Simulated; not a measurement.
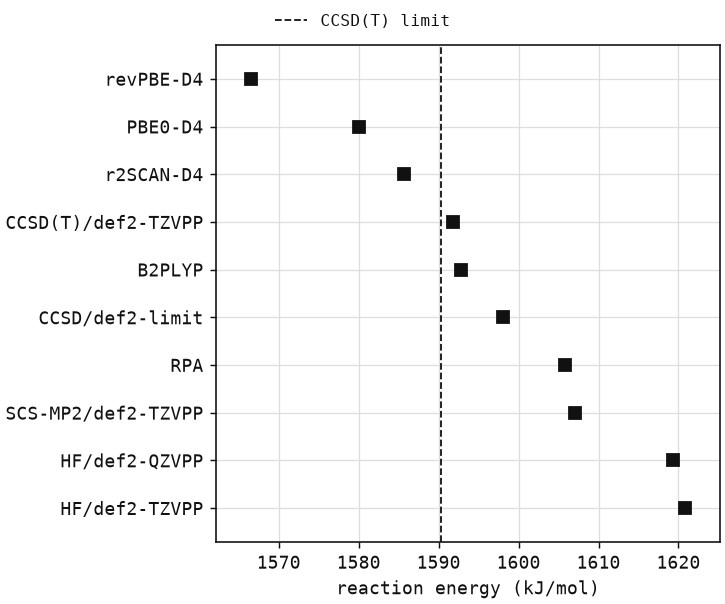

Electronic reaction energy of SiH₄ ([SiH4]) → SiH₃⁻ ([SiH3-]) + H⁺ ([H+]) (SMILES in brackets) at several levels (functionals in def2-TZVPP, with diffuse functions for anions, unless a basis is named), isolated molecules at PBE0-D4 triple-zeta geometries, minima by their frequencies, no zero-point or thermal terms. The line is frozen-core CCSD(T) at the basis limit (scheme: direct). B2PLYP and RPA hold a correlation term that converges slowly with the basis, so part of the distance to the limit is basis error. No dispersion term is added to B2PLYP. The distance of CCSD(T)/def2-TZVPP and SCS-MP2/def2-TZVPP to the limit includes basis error.

Question: What range do the values span, the line included?

Answer: From 1566.5 kJ/mol (revPBE-D4) to 1620.8 kJ/mol (HF/def2-TZVPP).

Question: Which level comes closest to the line (CCSD(T) limit), and which misses most?

Answer: Closest CCSD(T)/def2-TZVPP (1591.8 kJ/mol), against 1590.3 kJ/mol; farthest HF/def2-TZVPP (1620.8 kJ/mol).
